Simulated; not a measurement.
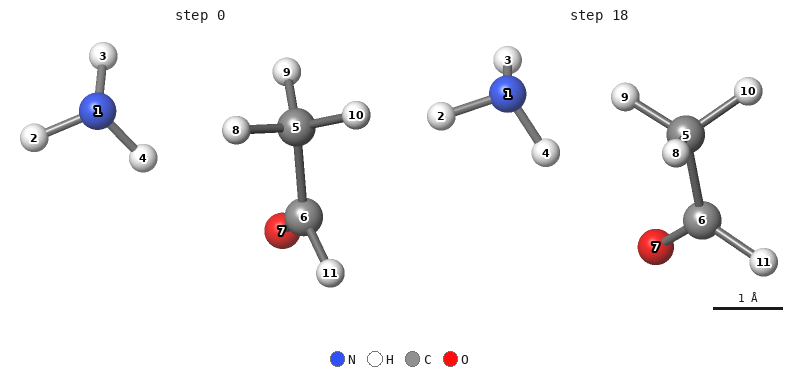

The structure of C2H7NO (coarse preliminary run) before (left) and after (right) a relaxation, at one scale.

Style: ball-and-stick. Shown at a tilt.

All numbers below come from RKS PBE-D4/def2-SVP.

The input:
```yaml
crystal:
  periodic: [false, false, false]
  atoms:
    - {symbol: N, position_ang: [0.189500, 0.108000, -2.053700]}
    - {symbol: H, position_ang: [-0.106000, 0.683900, -2.832100]}
    - {symbol: H, position_ang: [0.460100, -0.793000, -2.427700]}
    - {symbol: H, position_ang: [-0.621600, -0.049900, -1.469600]}
    - {symbol: C, position_ang: [0.647400, -0.099400, 1.228800]}
    - {symbol: C, position_ang: [-0.827500, 0.112500, 1.296100]}
    - {symbol: O, position_ang: [-1.635400, -0.390200, 0.562700]}
    - {symbol: H, position_ang: [1.086600, 0.781600, 0.761200]}
    - {symbol: H, position_ang: [0.885700, -0.962700, 0.613800]}
    - {symbol: H, position_ang: [1.068600, -0.202300, 2.225700]}
    - {symbol: H, position_ang: [-1.147400, 0.811500, 2.094700]}
basis:
  gaussian: {orbitals: def2-SVP}
hamiltonian: {xc: pbe, dispersion: d4}
relax: {f_tol: 0.03, max_steps: 250}
```

Launched with:
```bash
dft run in.yaml --threads 4 --pin off --events-out ev --progress --plain --max-ram 9574MiB
```

Question: What changed between the two?

Answer: The energy falls by 0.194 eV in 17 accepted moves (18 points after the start). The largest force component goes from 1 to 0.019 eV/Å. The line search rejected the trial step at point 2 of the run, counted from 0. H9 moves most after the best rigid fit: 1.07 Å. By element the largest moves are H 1.07 Å, O 0.52 Å, N 0.37 Å, C 0.23 Å. Near-neighbour distances that change, for instance: C6–H11 1.108 → 1.134 Å, C5–H10 1.087 → 1.112 Å, C6–O7 1.201 → 1.220 Å, N1–H2 1.012 → 1.030 Å. Bond angles that change, for instance: H8–C5–H9 108.1° → 110.9°, H8–C5–H10 108.3° → 105.5°, H2–N1–H3 107.5° → 104.9°.

Limits of the set-up: the start holds two separate molecules, 2.3 Å apart at their closest, whose relative position is a soft coordinate.

Timing: the run behind this (11 atoms in its input) needed 17 s (wall time) on 4 threads of Arm Neoverse V1. The host was shared, so the time is rough. The program was a development build.
